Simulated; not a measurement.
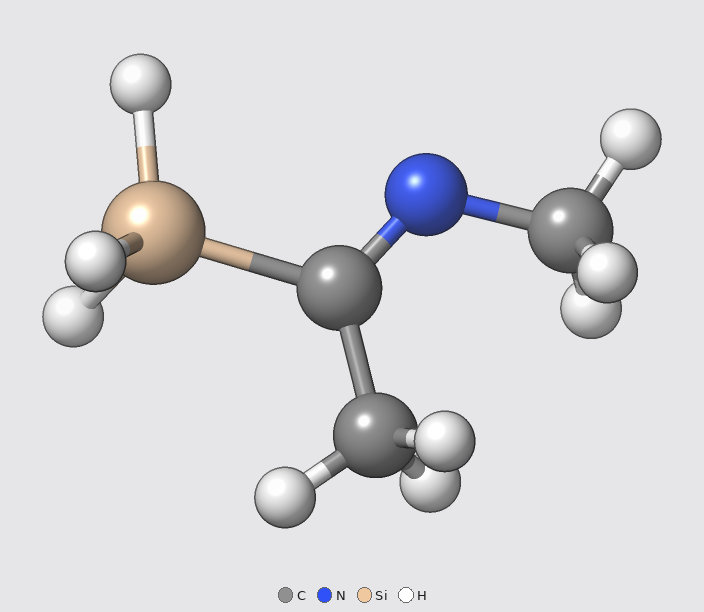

The geometry was computed by an optimisation with PBE0-D4/def2-TZVP. No frequency run is at hand to confirm it as a minimum.

Give the structural formula.

SMILES: C/N=C(\C)[SiH3]

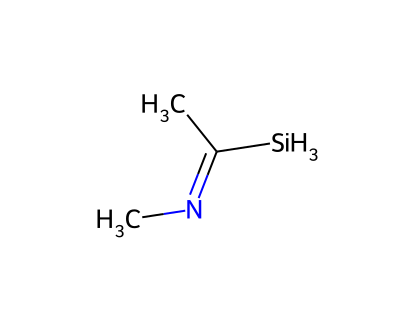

The PBE0-D4/def2-TZVP relaxation behind this (14 atoms in its input) took 54 s on 4 threads of Arm Neoverse V1. The host was shared, so the time is rough. The program was a development build.
